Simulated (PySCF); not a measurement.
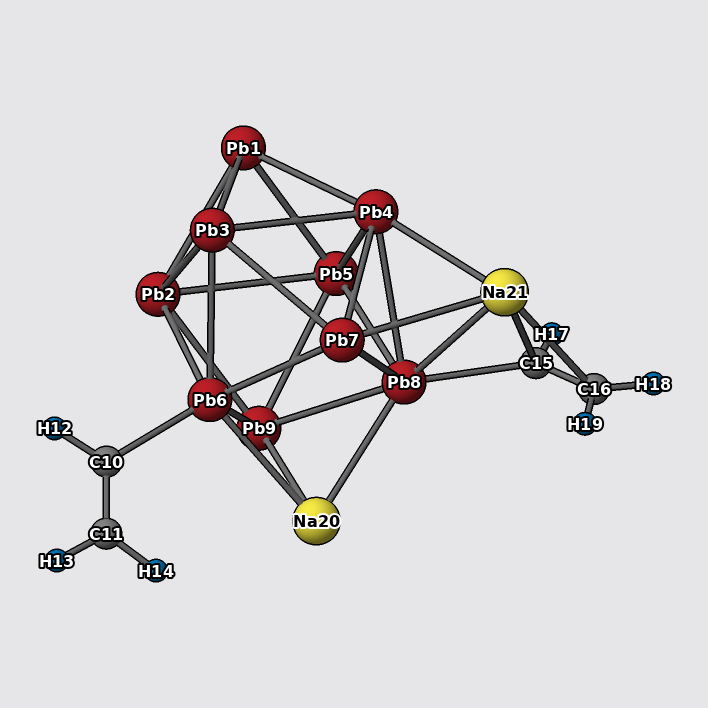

The questions are on ESP-fitted charges. Computed geometry: GFN2-xTB optimisation. No frequency run is at hand to confirm it as a minimum. Properties computed with B3LYP/def2-SVP, gas phase, core potentials on Pb (PySCF 2.14.0).

> Which atom carries the highest charge (most positive or least negative)?

Na21 (0.52 e).

> And the lowest?

C11 (−0.53 e).

List the ESP-fitted charges.

| atom | value (e) |
| --- | --- |
| Pb1 | −0.03 |
| Pb2 | 0.00 |
| Pb3 | 0.04 |
| Pb4 | −0.22 |
| Pb5 | 0.03 |
| Pb6 | −0.05 |
| Pb7 | −0.21 |
| Pb8 | −0.21 |
| Pb9 | −0.15 |
| C10 | −0.03 |
| C11 | −0.53 |
| H12 | 0.10 |
| H13 | 0.19 |
| H14 | 0.18 |
| C15 | −0.18 |
| C16 | −0.26 |
| H17 | 0.13 |
| H18 | 0.11 |
| H19 | 0.10 |
| Na20 | 0.48 |
| Na21 | 0.52 |

The geometry is semi-empirical. Around Na, Pb such bond lengths and angles can be off by a tenth of an ångström or more and by several degrees, and values that hang on the shape move with them.

Cost: the PySCF run behind this (21 atoms in its input) took 4.9 min (wall time) on 2 threads of Intel Xeon 6975P-C, with a peak memory of 1.7 GiB. The host was shared, so the time is rough.
